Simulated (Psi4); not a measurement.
# HF/def2-SVPD run of C2HF3 (trifluoroethylene)

Aim: the vertical singlet–triplet gap of C2HF3 (trifluoroethylene) at HF/def2-SVPD, from 2 runs. 

The calculation is run with Psi4 1.11.

1 further run of the same task is left out (set aside as unsound or not needed).

## Step 1: The molecule

C2HF3 has 6 atoms, charge 0, and is taken as a singlet. SMILES: `FC=C(F)F`. The shape is that of a PBE0-D4/def2-TZVP optimisation.

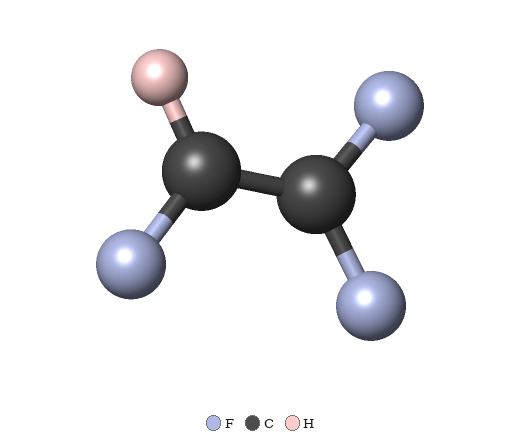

The structure, seen from a chosen angle (fluorine light blue, carbon dark grey, hydrogen pink).

## Step 2: A single-point energy at HF/def2-SVPD

calc.inp

```
memory 1600 mb

molecule m {
  0 1
  F     -0.886000    -0.775600     1.311900
  C     -0.353300     0.181600     0.553600
  C      0.342700    -0.121300    -0.526600
  F      0.577800    -1.334100    -0.955300
  F      0.885500     0.787000    -1.303100
  H     -0.524600     1.198400     0.873400
  units angstrom
  symmetry c1
}

set {
  basis def2-SVPD
  reference rhf
  puream true
  e_convergence 1e-09
  d_convergence 1e-08
  scf_type pk
}

E, wfn = energy("scf", return_wfn=True)
print_variables()
```

Command:

```sh
psi4 -n 1 calc.inp calc.out
```

calc.out:

```text
[...]
  Running in c1 symmetry.
[...]
  Nuclear repulsion =  173.973934715587177
[...]
  Multiplicity = 1
[...]
  Nalpha       = 20
  Nbeta        = 20
[...]
    Number of basis functions: 117
[...]
   @RHF iter   1:  -374.22817129603573   -4.44300e-01   3.49861e-03 ADIIS/DIIS
[...]
   @RHF iter  12:  -374.29879301445953   -8.01492e-12   4.50716e-09 DIIS
[...]
    Orbital Energies [Eh]
    ---------------------
    Doubly Occupied:
       1A    -26.365196     2A    -26.364530     3A    -26.335452
       4A    -11.447455     5A    -11.353441     6A     -1.704297
       7A     -1.639203     8A     -1.629481     9A     -1.078869
      10A     -0.904553    11A     -0.833522    12A     -0.819895
      13A     -0.789486    14A     -0.743163    15A     -0.718058
      16A     -0.710769    17A     -0.706435    18A     -0.685386
      19A     -0.613360    20A     -0.401861
[...]
  @RHF Final Energy:  -374.29879301445953
   => Energetics <=
    Nuclear Repulsion Energy =            173.9739347155871769
    One-Electron Energy =                -864.8566312873472270
    Two-Electron Energy =                 316.5839035573005731
    Total Energy =                       -374.2987930144595339
[...]
 Multipole Moments:
 ------------------------------------------------------------------------------------
     Multipole            Electronic (a.u.)      Nuclear  (a.u.)        Total (a.u.)
 ------------------------------------------------------------------------------------
 L = 1.  Multiply by 2.5417464519 to convert [e a0] to [Debye]
 Dipole X            :          0.7342279           -0.7984015           -0.0641736
 Dipole Y            :         -1.2623517            1.8358430            0.5734913
 Dipole Z            :         -1.1935809            1.3244476            0.1308667
 Magnitude           :                                                    0.5917235
[...]
```

It took 2.8 s on 1 thread of AMD EPYC 9R45 (Zen 5), shared host; peak memory 0.54 GiB.

## Step 3: The triplet at the same level

c2hf3.py

```python
import psi4

psi4.set_memory(1600000000)
psi4.set_num_threads(1)
psi4.core.set_output_file('output.dat', False)

molecule = psi4.geometry("""
0 3
F
C 1 1.332299
C 2 1.320226 1 120.77303
F 3 1.307647 2 125.15623 1 -0.00329
F 3 1.312476 4 111.93406 2 179.99605
H 2 1.079582 3 122.82721 4 -179.99264
symmetry c1
no_reorient
no_com
""")

psi4.set_options({
    'basis': 'def2-SVPD',
    'reference': 'uhf',
    'puream': True,
    'e_convergence': 1e-09,
    'd_convergence': 1e-08,
    'scf_type': 'pk',
    'maxiter': 200,
})

E, wfn = psi4.energy("hf", molecule=molecule, return_wfn=True)
psi4.oeprop(wfn, "MULLIKEN_CHARGES", "QUADRUPOLE", "DIPOLE", title="HF")
print('E =', round(E, 9))
```

Command:

```sh
python c2hf3.py
```

output.dat, cut to the lines that bear on the results:

```text
[...]
  Running in c1 symmetry.
[...]
  Nuclear repulsion =  173.973909180387977
[...]
  Multiplicity = 3
[...]
  Nalpha       = 21
  Nbeta        = 19
[...]
    Number of basis functions: 117
[...]
   @UHF iter   1:  -374.08112532690780   -2.97255e-01   3.16806e-03 DIIS/ADIIS
[...]
   @UHF iter  17:  -374.15578665502437   -3.06954e-12   3.84434e-09 DIIS
[...]
   @S^2 Observed:                2.021323832E+00
[...]
  @UHF Final Energy:  -374.15578665502437
   => Energetics <=
    Nuclear Repulsion Energy =            173.9739091803879774
    One-Electron Energy =                -864.9256791089762828
    Two-Electron Energy =                 316.7959832735639338
    Total Energy =                       -374.1557866550243716
  UHF NO Occupations:
  HONO-2 :   19  A 1.9955237
  HONO-1 :   20  A 1.0000000
[...]
 Multipole Moments:
 ------------------------------------------------------------------------------------
     Multipole            Electronic (a.u.)      Nuclear  (a.u.)        Total (a.u.)
 ------------------------------------------------------------------------------------
 L = 1.  Multiply by 2.5417464519 to convert [e a0] to [Debye]
 Dipole X            :         -0.0001310            0.0002034            0.0000724
 Dipole Y            :         -1.8136583            2.3877713            0.5741130
 Dipole Z            :         -0.0179199            0.2459146            0.2279948
 Magnitude           :                                                    0.6177276
 L = 2.  Multiply by 1.3450342976 to convert [e a0^2] to [Debye ang]
 Quadrupole XX       :        -18.8537598            0.0000002          -18.8537596
 Quadrupole XY       :         -0.0037959            0.0040692            0.0002732
[...]
  Mulliken Charges: (a.u.)
   Center  Symbol    Alpha    Beta     Spin     Total
       1     F     4.85649  4.81782  0.03866 -0.67431
       2     C     3.40829  2.19568  1.21261  0.39602
       3     C     2.74581  1.78121  0.96460  1.47298
       4     F     4.82484  4.83345 -0.00861 -0.65828
       5     F     4.82976  4.80877  0.02099 -0.63854
       6     H     0.33481  0.56306 -0.22825  0.10212
   Total alpha = 21.00000, Total beta = 19.00000, Total charge =  0.00000
```

On the terminal:

```text
E = -374.155786655
```

Wall time 3.9 s (1 thread of AMD EPYC 9R45 (Zen 5), shared host); peak memory 0.54 GiB.

## Step 4: What came out

At HF/def2-SVPD:

| quantity | value |
| --- | --- |
| singlet: total energy | -374.29879 Eh |
| singlet: dipole moment | 1.50 D |
| singlet: HOMO energy | -10.94 eV |
| singlet: LUMO energy | 2.41 eV |
| singlet: HOMO–LUMO gap | 13.35 eV |
| triplet: total energy | -374.15579 Eh |
| triplet: dipole moment | 1.57 D |
| triplet: HOMO energy (highest over α and β) | -7.13 eV |
| triplet: LUMO energy (lowest over α and β) | 0.75 eV |
| triplet: ⟨S²⟩ | 2.021 |
| vertical energy of the triplet above the singlet | 3.891 eV |

In words: At this shape the triplet lies 3.89 eV (375 kJ/mol) above the singlet.
